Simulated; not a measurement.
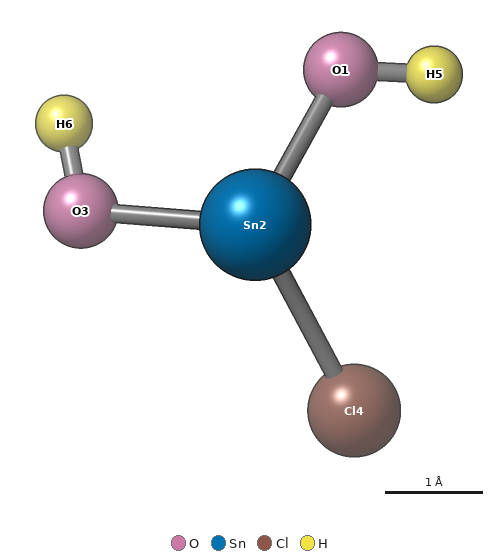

**Figure 1.** The structure as given in the input (ball-and-stick view, seen on its broad side; atoms are numbered from 1 in the order of the input). Sticks mark near contacts. Bond lengths as drawn: Cl–Sn 2.35 Å, H–O 0.96 Å and O–Sn 1.96 to 1.97 Å.

Geometry relaxation of SnH2ClO2 (charge −1)

SnH2ClO2, charge −1, computed with B3LYP/def2-SVP, RKS, core potentials def2-SVP.

The geometry comes from this level: PBE0-D4/def2-TZVP. Figures and captions count atoms from 1; the log counts them from 0 in places.

Input file:
```yaml
crystal:
  periodic: [false, false, false]
  atoms:
    - {symbol: O, position_ang: [-0.447400, 1.400500, -0.158300]}
    - {symbol: Sn, position_ang: [0.371800, -0.318200, -0.659700]}
    - {symbol: O, position_ang: [1.256500, -0.847900, 1.007700]}
    - {symbol: Cl, position_ang: [-1.328200, -1.877100, -1.106600]}
    - {symbol: H, position_ang: [-1.182700, 1.666400, -0.718500]}
    - {symbol: H, position_ang: [1.372100, -0.087800, 1.589200]}
basis:
  gaussian:
    orbitals: def2-SVP
total_charge: -1
hamiltonian:
  xc: {name: B3LYP}
relax: {}
```

Run as:
```bash
dft run run.yaml --threads 1 --pin off --max-ram 3480MiB --events-out events.jsonl --progress --plain --runs-dir runs
```

The program's output:
```
The last accepted step is kept in runs//last_step.txt (removed where the run ends without a failure and the disk answers)
Functional definition: B3LYP
  name "B3LYP"
  parameter a0 = 0.2
  parameter ax = 0.72
  parameter ac = 0.81
  exchange = (1 - a0 - ax)*slater_x + ax*b88_x + a0*exact_x
  correlation = (1 - ac)*vwn_rpa_c + ac*lyp_c
931 factors; integrals over basis functions are off by at most 2.8e-4 eV
mean field evaluation 1: about -22475.5157 eV, gradient 4.4e1 eV
mean field evaluation 2: about -22466.0141 eV, gradient 8.3e1 eV
mean field evaluation 4: about -22478.9429 eV, gradient 1.9e0 eV
mean field evaluation 8: about -22478.9863 eV, gradient 5.3e-2 eV
mean field evaluation 16: about -22478.9863 eV, gradient 2.7e-5 eV
mean field -22478.98631317 eV, -826.0875102049 hartree, gradient 2.7e-5 eV, S^2 0.000000; 0 other end points of the search recorded, 0 dependent functions left out
the calculation of the forces begins
reference -22478.98654409 eV, -826.0875186908 hartree; 29, 29 occupied and 53, 53 virtual orbitals, 931 factors
relax step   1: F+E_penalty+E_count = -22478.98631317 eV  Δ(F+E_penalty+E_count) = +0.000e0 eV  max|allowed force component| = 3.653e0 eV/Å  Δτ_max = 0.0000 Å  (26 SCF iters, accepted)
these checks for a lower state are left out or cut short: starts, cluster_reference, orbital_swaps, neighbouring_geometries, increment
931 factors; integrals over basis functions are off by at most 3.1e-4 eV
mean field -22479.75480719 eV, -826.1157518393 hartree, gradient 1.6e-5 eV, S^2 0.000000; 0 other end points of the search recorded, 0 dependent functions left out
[... from here on the field's lines of each further geometry are left out, up to the last ...]
relax step   2: F+E_penalty+E_count = -22479.75480719 eV  Δ(F+E_penalty+E_count) = -7.685e-1 eV  max|allowed force component| = 6.138e-1 eV/Å  Δτ_max = 0.1946 Å  (30 SCF iters, accepted)
relax step   3: F+E_penalty+E_count = -22479.83108793 eV  Δ(F+E_penalty+E_count) = -7.628e-2 eV  max|allowed force component| = 1.245e0 eV/Å  Δτ_max = 0.1914 Å  (28 SCF iters, accepted)
relax step   4: F+E_penalty+E_count = -22479.85827597 eV  Δ(F+E_penalty+E_count) = -2.719e-2 eV  max|allowed force component| = 1.691e0 eV/Å  Δτ_max = 0.1949 Å  (30 SCF iters, accepted)
relax step   5: F+E_penalty+E_count = -22479.95977388 eV  Δ(F+E_penalty+E_count) = -1.015e-1 eV  max|allowed force component| = 4.580e-1 eV/Å  Δτ_max = 0.2000 Å  (30 SCF iters, accepted)
relax step   6: F+E_penalty+E_count = -22479.98243768 eV  Δ(F+E_penalty+E_count) = -2.266e-2 eV  max|allowed force component| = 2.458e-1 eV/Å  Δτ_max = 0.0742 Å  (30 SCF iters, accepted)
relax step   7: F+E_penalty+E_count = -22479.94051424 eV  Δ(F+E_penalty+E_count) = +4.192e-2 eV  max|allowed force component| = 2.397e0 eV/Å  Δτ_max = 0.1971 Å  (30 SCF iters, rejected (line search))
relax step   8: F+E_penalty+E_count = -22479.99906339 eV  Δ(F+E_penalty+E_count) = -1.663e-2 eV  max|allowed force component| = 6.341e-1 eV/Å  Δτ_max = 0.0944 Å  (30 SCF iters, accepted)
relax step   9: F+E_penalty+E_count = -22480.01611560 eV  Δ(F+E_penalty+E_count) = -1.705e-2 eV  max|allowed force component| = 3.241e-1 eV/Å  Δτ_max = 0.0769 Å  (30 SCF iters, accepted)
relax step  10: F+E_penalty+E_count = -22480.02885033 eV  Δ(F+E_penalty+E_count) = -1.273e-2 eV  max|allowed force component| = 7.739e-1 eV/Å  Δτ_max = 0.1456 Å  (31 SCF iters, accepted)
relax step  11: F+E_penalty+E_count = -22480.03577654 eV  Δ(F+E_penalty+E_count) = -6.926e-3 eV  max|allowed force component| = 5.317e-1 eV/Å  Δτ_max = 0.0842 Å  (30 SCF iters, accepted)
relax step  12: F+E_penalty+E_count = -22480.02426407 eV  Δ(F+E_penalty+E_count) = +1.151e-2 eV  max|allowed force component| = 4.501e-1 eV/Å  Δτ_max = 0.0908 Å  (30 SCF iters, rejected (line search))
relax step  13: F+E_penalty+E_count = -22480.03874335 eV  Δ(F+E_penalty+E_count) = -2.967e-3 eV  max|allowed force component| = 1.477e-1 eV/Å  Δτ_max = 0.0331 Å  (31 SCF iters, accepted)
relax step  14: F+E_penalty+E_count = -22480.03644992 eV  Δ(F+E_penalty+E_count) = +2.293e-3 eV  max|allowed force component| = 2.421e-1 eV/Å  Δτ_max = 0.0411 Å  (32 SCF iters, rejected (line search))
the calculation of the forces begins
reference -22480.04028881 eV, -826.1262430951 hartree; 29, 29 occupied and 53, 53 virtual orbitals, 932 factors
relax step  15: F+E_penalty+E_count = -22480.04006826 eV  Δ(F+E_penalty+E_count) = -1.325e-3 eV  max|allowed force component| = 9.450e-3 eV/Å  Δτ_max = 0.0170 Å  (31 SCF iters, accepted)
932 factors; integrals over basis functions are off by at most 3.1e-4 eV
mean field evaluation 128: about -22480.0401 eV, gradient 3.2e-3 eV
```

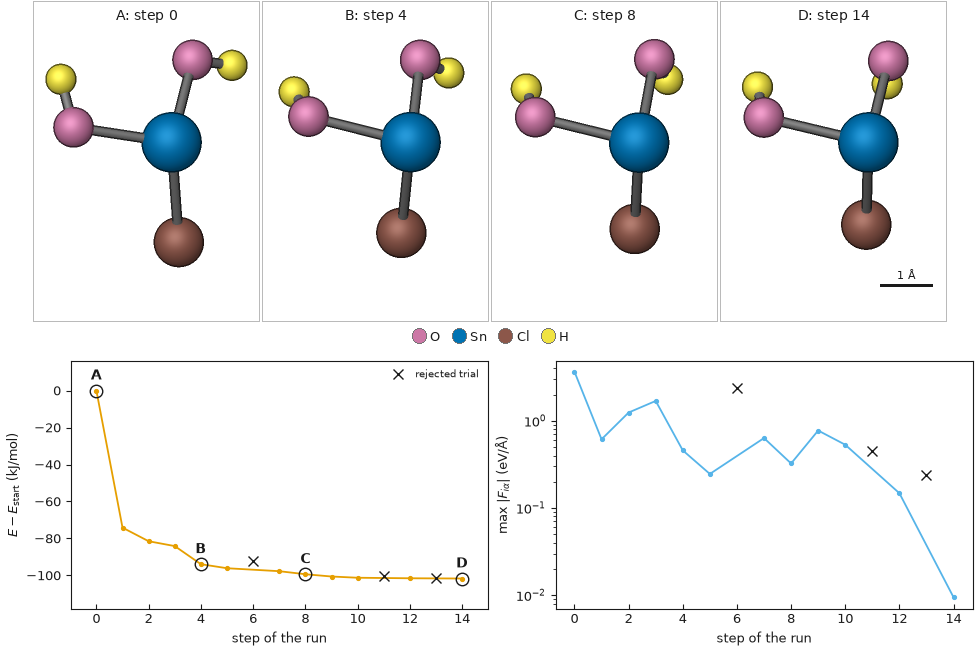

**Figure 2.** Frames of the relaxation (ball-and-stick view, seen at a tilt) above the curves, on which the letters mark them (the first geometry is step 0 here and step 1 in the log).

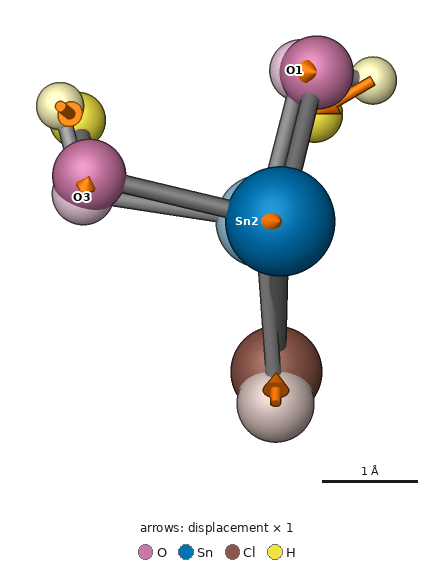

**Figure 3.** Start (faint) and end (solid) with the displacements as orange arrows, at true length (ball-and-stick view, seen at a tilt). The two geometries are laid on each other by the best rigid fit. The atom that moves furthest after the best rigid fit is H5 (0.71 Å). By element the largest moves are H 0.71 Å, Sn 0.50 Å, Cl 0.42 Å, O 0.30 Å. Among the contacts that change: Sn2–Cl4 2.349 → 2.596 Å, O1–Sn2 1.969 → 2.080 Å, Sn2–O3 1.960 → 2.070 Å, O1–H5 0.962 → 0.970 Å. Among the angles that change: O1–Sn2–Cl4 109.1° → 87.8°, Sn2–O1–H5 114.3° → 102.5°, O1–Sn2–O3 101.9° → 92.1°. The energy falls by 101.7 kJ/mol in 14 geometry steps. The largest force component goes from 3.7 to 0.0095 eV/Å. The line search rejected the trial steps at points 6, 11, 13 (counted from 0) and went back. (Atoms are counted from 1 in the order of the input.)

```
mean field -22480.04006826 eV, -826.1262349899 hartree, gradient 1.2e-5 eV, S^2 0.000000; 1 other end points of the search recorded, 0 dependent functions left out
the calculation of the forces begins
reference -22480.04028881 eV, -826.1262430951 hartree; 29, 29 occupied and 53, 53 virtual orbitals, 932 factors
Total energy: -22480.04028881 eV, -826.1262430951 hartree
Atom 0 at    -0.260617     1.425774    -0.370472 Å, force    -0.004137    -0.009450     0.004661 eV/Å
Atom 1 at     0.773772    -0.281467    -0.954820 Å, force    -0.005148    -0.004430     0.000797 eV/Å
Atom 2 at     1.393254    -0.662348     0.982790 Å, force    -0.000072     0.004362     0.000768 eV/Å
Atom 3 at    -1.496651    -1.540966    -0.939387 Å, force     0.004768     0.007381    -0.000931 eV/Å
Atom 4 at    -1.169464     1.099737    -0.277327 Å, force     0.006429     0.000134     0.000146 eV/Å
Atom 5 at     0.801806    -0.104829     1.513015 Å, force    -0.001840     0.002002    -0.005441 eV/Å
Dipole moment:     0.174140     0.133001    -0.222662 e Å
```

Trajectory as extended XYZ (Å, eV, eV/Å), 15 frames, from step=1 to step=15:
```
6
Properties=species:S:1:pos:R:3:forces:R:3 step=1 energy=-22478.98631
O    -0.4474    1.4005   -0.1583   -1.0509   1.7568   1.3387
Sn    0.3718   -0.3182   -0.6597    2.9845   0.4702  -3.6533
O     1.2565   -0.8479    1.0077    0.5467  -0.6785   2.1616
Cl   -1.3282   -1.8771   -1.1066   -2.2328  -1.6800   0.0412
H    -1.1827    1.6664   -0.7185   -0.1761  -0.0277  -0.1467
H     1.3721   -0.0878    1.5892   -0.0714   0.1593   0.2585
6
Properties=species:S:1:pos:R:3:forces:R:3 step=2 energy=-22479.75481
O    -0.4758    1.4060   -0.1156   -0.0501   0.1887   0.3615
Sn    0.5098   -0.2834   -0.7925    0.5025   0.0988  -0.6138
O     1.2417   -0.8528    1.0452    0.0827  -0.1662   0.1854
Cl   -1.4077   -1.9224   -1.0822   -0.3246  -0.1564   0.0936
H    -1.1872    1.6691   -0.7136   -0.0278  -0.1126  -0.0758
H     1.3614   -0.0805    1.6125   -0.1827   0.1476   0.0492
6
Properties=species:S:1:pos:R:3:forces:R:3 step=3 energy=-22479.83109
O    -0.4115    1.3901   -0.1003   -0.0529   0.0591  -0.0776
Sn    0.5898   -0.2736   -0.8684   -0.0297  -0.0612  -0.0068
O     1.3109   -0.8346    0.9900   -0.0311   1.2450   0.9042
Cl   -1.4369   -1.8712   -1.0169   -0.0423   0.0502  -0.0086
H    -1.1814    1.5844   -0.6609    0.1624  -0.1328   0.1487
H     1.1712   -0.0592    1.6104   -0.0063  -1.1604  -0.9599
6
Properties=species:S:1:pos:R:3:forces:R:3 step=4 energy=-22479.85828
O    -0.3386    1.3921   -0.1248   -0.4613   0.0887  -0.3121
Sn    0.6410   -0.2762   -0.9050    0.0040  -0.1106   0.0042
O     1.4054   -0.7768    0.9516   -0.8824   1.6910   1.4445
Cl   -1.4554   -1.8013   -0.9590   -0.0227   0.0712  -0.0206
H    -1.1905    1.4925   -0.6011    0.5250  -0.1483   0.3780
H     0.9803   -0.0943    1.5922    0.8375  -1.5920  -1.4939
6
Properties=species:S:1:pos:R:3:forces:R:3 step=5 energy=-22479.95977
O    -0.3021    1.3770   -0.1723    0.3351   0.2213   0.2017
Sn    0.6805   -0.2774   -0.9271    0.0447  -0.0398  -0.2490
O     1.4574   -0.6387    0.9302   -0.0475  -0.0217   0.4580
Cl   -1.4517   -1.7397   -0.8867   -0.0598  -0.0050  -0.0070
H    -1.1790    1.4453   -0.5535   -0.4330  -0.0835  -0.1443
H     0.8369   -0.2307    1.5632    0.1606  -0.0713  -0.2594
6
Properties=species:S:1:pos:R:3:forces:R:3 step=6 energy=-22479.98244
O    -0.2765    1.4041   -0.1937   -0.2428   0.1113  -0.0984
Sn    0.6957   -0.2754   -0.9321    0.0472  -0.0782  -0.0668
O     1.4431   -0.6658    0.9462   -0.1215   0.0861   0.2458
Cl   -1.4587   -1.7241   -0.8988   -0.0112   0.0716  -0.0168
H    -1.1955    1.3876   -0.5099    0.1728  -0.0892   0.1265
H     0.8341   -0.1905    1.5421    0.1555  -0.1015  -0.1904
6
Properties=species:S:1:pos:R:3:forces:R:3 step=7 energy=-22479.94051 accepted=F
O    -0.2214    1.4459   -0.2794   -2.3969  -0.5112  -0.3216
Sn    0.7443   -0.2758   -0.9494    0.0598  -0.0767   0.0848
O     1.4272   -0.6632    0.9693   -0.1965   0.0968   0.0172
Cl   -1.4727   -1.6462   -0.9036    0.0419   0.1336  -0.0140
H    -1.2216    1.2354   -0.3874    2.3195   0.4290   0.3076
H     0.7863   -0.1602    1.5044    0.1723  -0.0715  -0.0740
6
Properties=species:S:1:pos:R:3:forces:R:3 step=8 energy=-22479.99906
O    -0.2628    1.4194   -0.2328   -0.6341  -0.0382  -0.2138
Sn    0.7201   -0.2771   -0.9354    0.0358  -0.0407   0.0168
O     1.4361   -0.6732    0.9620   -0.0424   0.0268   0.0264
Cl   -1.4696   -1.6727   -0.9079   -0.0040   0.0778  -0.0195
H    -1.2112    1.3083   -0.4610    0.6115  -0.0178   0.2189
H     0.8295   -0.1688    1.5289    0.0331  -0.0080  -0.0289
6
Properties=species:S:1:pos:R:3:forces:R:3 step=9 energy=-22480.01612
O    -0.2553    1.4195   -0.2714   -0.3241  -0.0179  -0.1070
Sn    0.7321   -0.2867   -0.9405    0.0438   0.0113   0.0144
O     1.4325   -0.6571    0.9677   -0.0340  -0.0296   0.0457
Cl   -1.4833   -1.6391   -0.9266   -0.0086   0.0623   0.0020
H    -1.2062    1.2537   -0.4071    0.2940  -0.0351   0.0941
H     0.8223   -0.1543    1.5317    0.0290   0.0092  -0.0492
6
Properties=species:S:1:pos:R:3:forces:R:3 step=10 energy=-22480.02885
O    -0.2610    1.4104   -0.3283   -0.7065  -0.2022  -0.0307
Sn    0.7639   -0.2967   -0.9417   -0.0298   0.0641   0.0177
O     1.4134   -0.6696    0.9872   -0.1822   0.1703   0.1865
Cl   -1.5103   -1.5461   -0.9626   -0.0120  -0.0079   0.0095
H    -1.2064    1.1297   -0.3308    0.7739   0.1567   0.0200
H     0.8426   -0.0918    1.5301    0.1568  -0.1810  -0.2030
6
Properties=species:S:1:pos:R:3:forces:R:3 step=11 energy=-22480.03578
O    -0.2451    1.4263   -0.3667   -0.5317  -0.1647   0.0519
Sn    0.7716   -0.2863   -0.9600    0.0509  -0.0139   0.0002
O     1.3977   -0.6481    0.9795   -0.1537   0.0784   0.1064
Cl   -1.4964   -1.5499   -0.9386    0.0047   0.0204   0.0109
H    -1.1645    1.1009   -0.2637    0.4749   0.1775  -0.0569
H     0.7787   -0.1070    1.5033    0.1548  -0.0978  -0.1124
6
Properties=species:S:1:pos:R:3:forces:R:3 step=12 energy=-22480.02426 accepted=F
O    -0.2597    1.4300   -0.3581   -0.1225  -0.0542  -0.0080
Sn    0.7889   -0.2658   -0.9637   -0.1964  -0.0732   0.0982
O     1.3305   -0.7090    0.9812    0.4501  -0.2566  -0.2791
Cl   -1.4680   -1.5507   -0.9193    0.0085   0.0292  -0.0947
H    -1.1719    1.1001   -0.2705    0.2117   0.0311  -0.0038
H     0.8223   -0.0687    1.4843   -0.3515   0.3237   0.2875
6
Properties=species:S:1:pos:R:3:forces:R:3 step=13 energy=-22480.03874
O    -0.2649    1.4310   -0.3861    0.0153   0.0616   0.0524
Sn    0.7696   -0.2758   -0.9471    0.0717  -0.0798  -0.1477
O     1.3980   -0.6637    0.9831    0.0081  -0.0073   0.0243
Cl   -1.4965   -1.5423   -0.9393   -0.0022   0.0103   0.0156
H    -1.1697    1.1027   -0.2772   -0.0671  -0.0102   0.0062
H     0.8056   -0.1160    1.5203   -0.0259   0.0255   0.0492
6
Properties=species:S:1:pos:R:3:forces:R:3 step=14 energy=-22480.03645 accepted=F
O    -0.2584    1.4294   -0.3704    0.0520  -0.0215  -0.0717
Sn    0.7879   -0.2696   -0.9736   -0.1220   0.0373   0.2421
O     1.3881   -0.6546    0.9733    0.0752  -0.0328  -0.0839
Cl   -1.4827   -1.5327   -0.9019    0.0210   0.0071  -0.0513
H    -1.1646    1.0954   -0.2835   -0.0057  -0.0185   0.0089
H     0.7719   -0.1320    1.5099   -0.0204   0.0284  -0.0441
6
Properties=species:S:1:pos:R:3:forces:R:3 step=15 energy=-22480.04007
O    -0.2606    1.4258   -0.3705   -0.0041  -0.0095   0.0047
Sn    0.7738   -0.2815   -0.9548   -0.0051  -0.0044   0.0008
O     1.3933   -0.6623    0.9828   -0.0001   0.0044   0.0008
Cl   -1.4967   -1.5410   -0.9394    0.0048   0.0074  -0.0009
H    -1.1695    1.0997   -0.2773    0.0064   0.0001   0.0001
H     0.8018   -0.1048    1.5130   -0.0018   0.0020  -0.0054
```

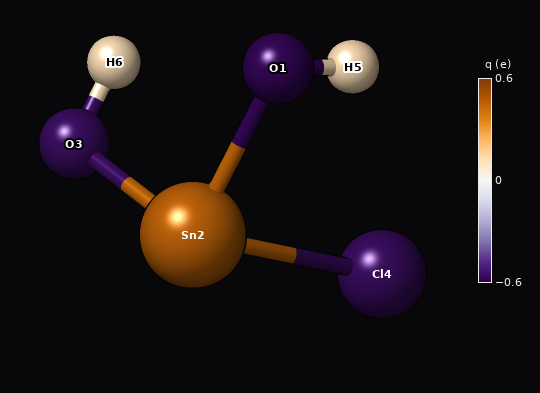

**Figure 4.** Mulliken charges, as the colour of each atom (ball-and-stick view, seen at a tilt; atoms are numbered from 1 in the order of the input). By element: O −0.57 to −0.55, Sn +0.44, Cl −0.56 and H +0.12 e.

Summary:

- outcome: converged
- total energy: −826.126243 hartree
- basis functions: 82
- largest force: 0.011 eV/Å
- SCF solution under orbital rotations: stable
- hardware: 1 thread of Arm Neoverse V2, 24 GiB of memory available, shared host
- wall time: 59 s
- peak memory: 0.17 GiB
